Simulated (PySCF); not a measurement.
# C₅H₈FN: runs on many settings

Aim: see how C₅H₈FN (`[H]/N=C\[C@@H]1CC[C@H]1F`) answers to the choice of functional, basis, grid and SCF options, and what happens with inputs that are wrong on purpose.

Programs: PySCF 2.14.0, with density-fitted response routines of our own. Each step states its level of theory. These are calculated values for one molecule, in the gas phase or a continuum, unless marked as measured. Atoms are numbered from 0 throughout.

### 1 The molecule as given

15 atoms, charge 0, multiplicity 1; geometry from: GFN2-xTB.

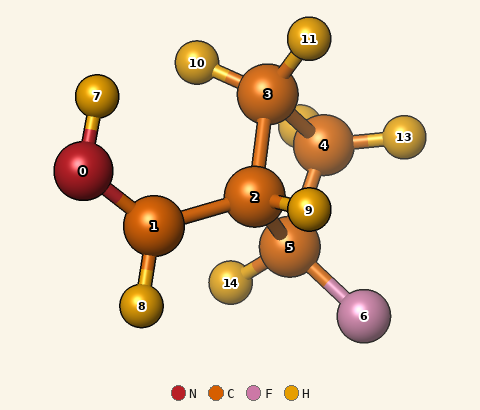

The starting geometry (nitrogen red, carbon orange, fluorine pink, hydrogen amber), atoms numbered.

### 2 Spin-spin couplings: PBE0/pcSseg-1 in dichloromethane

Job settings and geometry (Å):

```
{"job": {"kind": "j", "xc": "PBE0", "basis": "pcSseg-1", "solvent": "dichloromethane", "grid": 3}, "charge": 0, "multiplicity": 1}
N      2.410345    -0.982405    -0.523977
C      1.629021    -0.040605    -0.787105
C      0.470783     0.464724     0.017542
C     -0.229316    -0.491173     1.004684
C     -1.589340    -0.054723     0.435969
C     -0.866486     0.633242    -0.726654
F     -1.243456     1.931163    -0.963279
H      2.232684    -1.458665     0.360621
H      1.802695     0.490055    -1.721078
H      0.757570     1.410963     0.484150
H     -0.007829    -1.537119     0.795241
H     -0.066990    -0.295625     2.061882
H     -2.282426    -0.846204     0.162784
H     -2.099127     0.672573     1.063880
H     -0.922541     0.111789    -1.686572
```

Method: PBE0/pcSseg-1 indirect spin-spin coupling, non-relativistic, IEF-PCM dichloromethane.

On the command line:

```sh
$ OMP_NUM_THREADS=1 python probes_run.py task.json out
```

One launch serves the whole session: the jobs run in the order shown.

Output:

```text
coarse grid: 12544 points
cycle   1  E = -349.3605302859  dE =  9.396e-01  |g| = 5.625e-01  |ddm| = 3.453e+00
cycle   2  E = -349.3122570472  dE =  4.827e-02  |g| = 7.825e-01  |ddm| = 9.615e-01
cycle   3  E = -349.4200443843  dE = -1.078e-01  |g| = 9.634e-02  |ddm| = 5.630e-01
cycle   4  E = -349.4218693716  dE = -1.825e-03  |g| = 4.214e-02  |ddm| = 9.861e-02
cycle   5  E = -349.4222501047  dE = -3.807e-04  |g| = 8.668e-03  |ddm| = 3.509e-02
cycle   6  E = -349.4222620790  dE = -1.197e-05  |g| = 3.440e-03  |ddm| = 8.657e-03
cycle   7  E = -349.4222643161  dE = -2.237e-06  |g| = 5.377e-04  |ddm| = 2.524e-03
final grid: 177224 points
cycle   8  E = -349.4703440559  dE = -4.502e-05  |g| = 8.841e-03  |ddm| = 3.119e-02
cycle   9  E = -349.4703342821  dE =  9.774e-06  |g| = 1.155e-02  |ddm| = 1.659e-02
cycle  10  E = -349.4703622569  dE = -2.797e-05  |g| = 1.154e-03  |ddm| = 8.611e-03
cycle  11  E = -349.4703624794  dE = -2.225e-07  |g| = 2.158e-04  |ddm| = 9.305e-04
cycle  12  E = -349.4703624862  dE = -6.721e-09  |g| = 6.638e-05  |ddm| = 1.836e-04
cycle  13  E = -349.4703624870  dE = -7.944e-10  |g| = 3.013e-05  |ddm| = 6.849e-05
converged SCF energy = -349.4703624870

Indirect spin-spin couplings (Hz)
  i      j    bonds     total        FC       PSO       DSO        SD
  0 N    1 C    1    -19.185   -25.547     8.221    -0.053    -1.805
  0 N    2 C    2      3.008     2.316     0.724     0.019    -0.051
  0 N    3 C    3     -0.345    -0.436     0.060     0.001     0.030
  0 N    5 C    3     -1.277    -1.241    -0.172     0.020     0.117
  0 N    6 F    4     -0.552    -0.231    -0.690     0.112     0.256
  0 N    7 H    1    -56.322   -55.080    -0.937    -0.253    -0.051
  0 N    8 H    2     -8.703   -10.011     1.222     0.219    -0.132
  0 N    9 H    3     -3.020    -3.018    -0.070     0.144    -0.075
  1 C    2 C    1     50.085    51.683    -1.884     0.286         -
  1 C    3 C    2     -1.985    -1.807    -0.199     0.021         -
  1 C    4 C    3      5.291     5.277     0.060    -0.046         -
  1 C    5 C    2     -1.942    -1.896    -0.112     0.067         -
  1 C    6 F    3      1.991     1.903     0.335    -0.092    -0.156
  1 C    7 H    2     -9.859    -6.592    -2.565    -0.702         -
  1 C    8 H    1    171.222   170.635    -0.396     0.983         -
  1 C    9 H    2     -7.294    -7.307    -0.045     0.058         -
  1 C   10 H    3      4.303     4.417    -0.259     0.145         -
  1 C   11 H    3      1.665     1.799     0.099    -0.233         -
  1 C   12 H    4      1.388     1.420     0.184    -0.215         -
  1 C   13 H    4     -0.596    -0.551     0.286    -0.332         -
  1 C   14 H    3      3.903     3.818    -0.196     0.281         -
  2 C    3 C    1     45.421    44.551     0.608     0.262         -
  2 C    4 C    2     -4.446    -4.341    -0.174     0.069         -
  2 C    5 C    1     49.123    48.770     0.036     0.317         -
  2 C    6 F    2     26.021    21.062     2.427     0.017     2.516
  2 C    7 H    3      8.639     8.891    -0.366     0.114         -
  2 C    8 H    2     11.939    12.178    -0.172    -0.066         -
  2 C    9 H    1    153.685   151.787     0.685     1.213         -
  2 C   10 H    2     -3.470    -3.762     0.312    -0.020         -
  2 C   11 H    2     -3.555    -3.693     0.232    -0.093         -
  2 C   12 H    3      8.090     8.245     0.241    -0.397         -
  2 C   13 H    3      0.565     0.666     0.057    -0.158         -
  2 C   14 H    2     -0.226    -0.286     0.084    -0.024         -
  3 C    4 C    1     44.018    42.944     0.851     0.222         -
  3 C    5 C    2     -5.248    -5.167    -0.168     0.087         -
  3 C    6 F    3     12.669    15.000    -1.975    -0.293    -0.063
  3 C    7 H    4     -0.501    -0.577    -0.312     0.388         -
  3 C    8 H    3      4.023     4.123     0.294    -0.394         -
  3 C    9 H    2     -5.325    -5.523     0.269    -0.071         -
  3 C   10 H    1    151.358   149.542     0.873     0.943         -
  3 C   11 H    1    154.317   152.622     0.816     0.879         -
  3 C   12 H    2     -2.479    -2.621     0.345    -0.203         -
  3 C   13 H    2     -4.969    -5.164     0.331    -0.136         -
  3 C   14 H    3      0.871     0.918     0.181    -0.227         -
  4 C    5 C    1     48.922    48.584     0.058     0.280         -
  4 C    6 F    2     25.996    21.960     1.815    -0.062     2.283
  4 C    8 H    4     -0.524    -0.485     0.265    -0.304         -
  4 C    9 H    3      0.575     0.670     0.087    -0.182         -
  4 C   10 H    2     -4.386    -4.561     0.291    -0.115         -
  4 C   11 H    2     -3.636    -3.769     0.322    -0.190         -
  4 C   12 H    1    151.359   149.637     0.842     0.880         -
  4 C   13 H    1    153.813   152.035     0.836     0.942         -
  4 C   14 H    2     -1.366    -1.363     0.121    -0.124         -
  5 C    6 F    1   -216.869  -254.375    19.012     0.911    17.584
  5 C    7 H    4     -0.953    -0.990     0.193    -0.155         -
  5 C    8 H    3      2.527     2.567    -0.212     0.171         -
  5 C    9 H    2     -7.624    -7.865     0.168     0.073         -
  5 C   10 H    3      0.957     0.988     0.064    -0.095         -
  5 C   11 H    3      9.875    10.056     0.183    -0.364         -
  5 C   12 H    2     -2.466    -2.491     0.075    -0.050         -
  5 C   13 H    2     -6.107    -6.336     0.229    -0.000         -
  5 C   14 H    1    170.825   169.999    -0.470     1.296         -
  6 F    7 H    5      0.624     0.740     0.973    -1.050    -0.038
  6 F    8 H    4     -0.245    -0.600     0.592     0.018    -0.255
  6 F    9 H    3     18.562    17.850     0.768     0.519    -0.575
  6 F   10 H    4      1.385     2.618     0.384    -1.649     0.032
  6 F   11 H    4      1.102     2.111     0.396    -1.149    -0.256
  6 F   12 H    3      8.045     7.759     1.664    -1.333    -0.044
  6 F   13 H    3     19.639    19.114     0.752     0.337    -0.564
  6 F   14 H    2     48.664    45.812     7.161    -0.879    -3.429
  7 H    8 H    3     21.368    22.569     2.979    -4.181         -
  7 H    9 H    4     -2.860    -2.680     0.587    -0.767         -
  7 H   10 H    5      0.432    -0.010    -2.443     2.885         -
  7 H   11 H    5      0.169     0.107    -0.665     0.727         -
  7 H   13 H    6     -0.163    -0.035     0.765    -0.892         -
  8 H    9 H    3      1.002     1.031     0.587    -0.616         -
  8 H   10 H    4     -0.793    -0.544     1.143    -1.392         -
  8 H   11 H    4     -0.240     0.018     1.487    -1.745         -
  8 H   12 H    5      0.201     0.363     0.952    -1.114         -
  8 H   13 H    5     -0.174     0.019     1.186    -1.378         -
  9 H   10 H    3      6.521     6.809     2.091    -2.379         -
  9 H   11 H    3      7.816     7.729    -0.209     0.297         -
  9 H   12 H    4     -1.605    -1.251     1.879    -2.233         -
  9 H   13 H    4      0.261     0.318     0.014    -0.071         -
  9 H   14 H    3      4.845     5.153     2.053    -2.361         -
 10 H   11 H    2    -12.748   -12.714     2.197    -2.231         -
 10 H   12 H    3      7.195     7.155    -0.115     0.155         -
 10 H   13 H    3      7.300     7.624     2.096    -2.421         -
 10 H   14 H    4      0.158     0.221     0.159    -0.221         -
 11 H   12 H    3      2.519     2.805     1.634    -1.920         -
 11 H   13 H    3      8.521     8.481    -0.081     0.120         -
 11 H   14 H    4     -0.950    -0.611     1.886    -2.225         -
 12 H   13 H    2    -13.786   -13.738     2.264    -2.312         -
 12 H   14 H    3      5.521     5.465    -0.154     0.210         -
 13 H   14 H    3      4.401     4.752     2.087    -2.438         -
```

Wall time 22 s (1 thread of AMD EPYC 7R13, shared host); peak memory 0.8 GiB.

The basis is not made for couplings: without tight functions at the nuclei these values are rough.

A choice of the couplings up to four bonds, sorted by the number of bonds; isotopes 13C, 19F, 1H, 15N:

```
   pair  bonds  J (Hz)  Fermi contact (Hz)  dihedral (°)
  C5–F6      1  -216.9              -254.4             –
  C1–H8      1   171.2               170.6             –
 C5–H14      1   170.8               170.0             –
 C3–H11      1   154.3               152.6             –
 C4–H13      1   153.8               152.0             –
  C2–H9      1   153.7               151.8             –
 C4–H12      1   151.4               149.6             –
 C3–H10      1   151.4               149.5             –
  N0–H7      1   -56.3               -55.1             –
 F6–H14      2    48.7                45.8             –
  C2–F6      2    26.0                21.1             –
  C4–F6      2    26.0                22.0             –
H12–H13      2   -13.8               -13.7             –
H10–H11      2   -12.7               -12.7             –
  C2–H8      2    11.9                12.2             –
  C1–H7      2    -9.9                -6.6             –
  N0–H8      2    -8.7               -10.0             –
  C5–H9      2    -7.6                -7.9             –
  H7–H8      3    21.4                22.6           179
 F6–H13      3    19.6                19.1           -15
  F6–H9      3    18.6                17.9            16
  C3–F6      3    12.7                15.0             –
 C5–H11      3     9.9                10.1             –
  C2–H7      3     8.6                 8.9            -1
H11–H13      3     8.5                 8.5            18
 C2–H12      3     8.1                 8.2             –
 F6–H12      3     8.0                 7.8           110
  H7–H9      4    -2.9                -2.7             –
 H9–H12      4    -1.6                -1.3             –
 C1–H12      4     1.4                 1.4             –
 F6–H10      4     1.4                 2.6             –
 F6–H11      4     1.1                 2.1             –
```

The spin-dipole term was solved for some atoms only; pairs without it lack that part.

Quadrupole couplings from the field gradients of the same density:

```
atom  isotope  eQq/h (MHz)     η
  N0      14N       -4.718  0.40
```

### 3 Excited states and response: wB97X-D/aug-cc-pVDZ

The job, as its differences from that of step 2:

```diff
@@ -1,2 +1,2 @@
-{"job": {"kind": "j", "xc": "PBE0", "basis": "pcSseg-1", "solvent": "dichloromethane", "grid": 3}, "charge": 0, "multiplicity": 1}
+{"job": {"kind": "uv", "xc": "wB97X-D", "basis": "aug-cc-pVDZ", "nstates": 6, "ntriplets": 2, "tda": true, "scf": {"guess": "vsap"}, "grid": 3}, "charge": 0, "multiplicity": 1}
 N      2.410345    -0.982405    -0.523977
```

Level: TDA wB97X-D/aug-cc-pVDZ, vertical, gas phase, core orbitals frozen in the response.

Output:

```text
final grid: 177224 points
cycle   1  E = -344.1550693643  dE =  4.142e+00  |g| = 3.695e+00  |ddm| = 3.622e+02
cycle   2  E = -328.9514944358  dE =  1.520e+01  |g| = 9.578e+00  |ddm| = 3.619e+02
cycle   3  E = -348.8463964484  dE = -1.989e+01  |g| = 1.942e+00  |ddm| = 4.240e+01
cycle   4  E = -349.6209275708  dE = -7.745e-01  |g| = 9.708e-01  |ddm| = 8.132e+00
cycle   5  E = -349.7988768177  dE = -1.779e-01  |g| = 2.878e-01  |ddm| = 1.701e+00
cycle   6  E = -349.8203190771  dE = -2.144e-02  |g| = 1.126e-01  |ddm| = 1.298e+00
cycle   7  E = -349.8231859226  dE = -2.867e-03  |g| = 2.849e-02  |ddm| = 4.015e-01
cycle   8  E = -349.8233405181  dE = -1.546e-04  |g| = 1.084e-02  |ddm| = 1.338e-01
cycle   9  E = -349.8233652227  dE = -2.470e-05  |g| = 2.287e-03  |ddm| = 5.133e-02
cycle  10  E = -349.8233668244  dE = -1.602e-06  |g| = 5.021e-04  |ddm| = 1.609e-02
cycle  11  E = -349.8233669305  dE = -1.061e-07  |g| = 1.974e-04  |ddm| = 2.656e-03
cycle  12  E = -349.8233669455  dE = -1.500e-08  |g| = 5.315e-05  |ddm| = 9.447e-04
cycle  13  E = -349.8233669476  dE = -2.078e-09  |g| = 2.368e-05  |ddm| = 5.350e-04
cycle  14  E = -349.8233669479  dE = -3.520e-10  |g| = 5.246e-06  |ddm| = 1.767e-04
converged SCF energy = -349.8233669479

Static polarisability (au): isotropic 65.824, principal 54.325 65.728 77.418

Singlet excitations
state   eV       nm        f      main configurations
  1   5.3336    232.5   0.00338   H->L+4 0.73
  2   6.7732    183.1   0.02482   H->L 0.50, H->L+3 0.30
  3   7.3440    168.8   0.03752   H->L+2 0.64
  4   7.4135    167.2   0.00551   H->L+1 0.68
  5   7.7080    160.9   0.01985   H->L 0.25, H->L+3 0.24, H->L+8 0.11
  6   7.9236    156.5   0.04412   H-2->L+4 0.25, H-1->L+4 0.21, H-1->L 0.11

Triplet excitations (Tamm-Dancoff, eV): 4.5466 5.4033
```

Run time: 40 s. Hardware: 1 thread of AMD EPYC 7R13, shared host; peak memory 0.95 GiB.

Frontier orbitals and where they lie:

```
orbital      eV                        atoms
 HOMO−3  -11.80    F6 26 %, C4 15 %, C3 13 %
 HOMO−2  -10.98    C5 20 %, F6 19 %, C3 15 %
 HOMO−1  -10.62    N0 28 %, C1 15 %, C2 14 %
   HOMO   -9.39     N0 56 %, C1 17 %, C2 9 %
   LUMO    0.92  H11 26 %, H12 15 %, H7 11 %
 LUMO+1    1.16  H12 23 %, H14 17 %, H9 10 %
 LUMO+2    1.30   H8 31 %, H14 16 %, H9 16 %
```

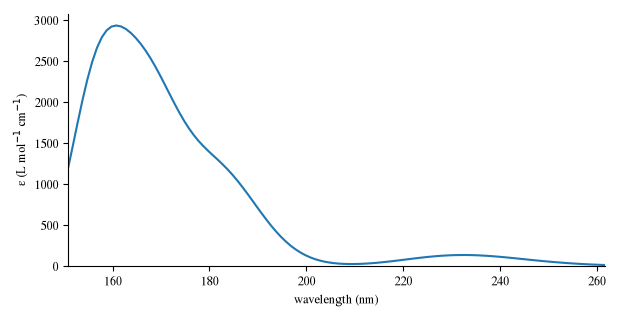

Absorption spectrum: each of the 6 states is a Gaussian band of 0.4 eV half-width at 1/e. Beyond the last state computed it falls off for lack of states.

Further results of this job:

```
           property  computed
  dipole moment (D)      2.31
polarisability (Å³)      9.75
 HOMO–LUMO gap (eV)     10.32
      −ε(HOMO) (eV)      9.39
```

### 4 NMR shieldings: PBE0/pcSseg-1

The job, as its differences from that of step 3:

```diff
@@ -1,2 +1,2 @@
-{"job": {"kind": "uv", "xc": "wB97X-D", "basis": "aug-cc-pVDZ", "nstates": 6, "ntriplets": 2, "tda": true, "scf": {"guess": "vsap"}, "grid": 3}, "charge": 0, "multiplicity": 1}
+{"job": {"kind": "nmr", "xc": "PBE0", "basis": "pcSseg-1", "pop": true, "scf": {"max_cycle": 1}}, "charge": 0, "multiplicity": 1}
 N      2.410345    -0.982405    -0.523977
```

Method: GIAO PBE0/pcSseg-1 NMR shielding, non-relativistic, gas phase.

Output:

```text
final grid: 121616 points
cycle   1  E = -349.3941709854  dE =  9.566e-01  |g| = 5.771e-01  |ddm| = 3.450e+00
SCF not converged, last energy = -349.3941709854
```

It took 2.2 s on 1 thread of AMD EPYC 7R13, shared host; peak memory 0.69 GiB.

Why it failed: The cap of 1 cycle ended the SCF at a gradient of 5.8e-01. The remedy is to raise the cap. Numbers printed on the way are no properties of the molecule.

[end of part 1 of 2]
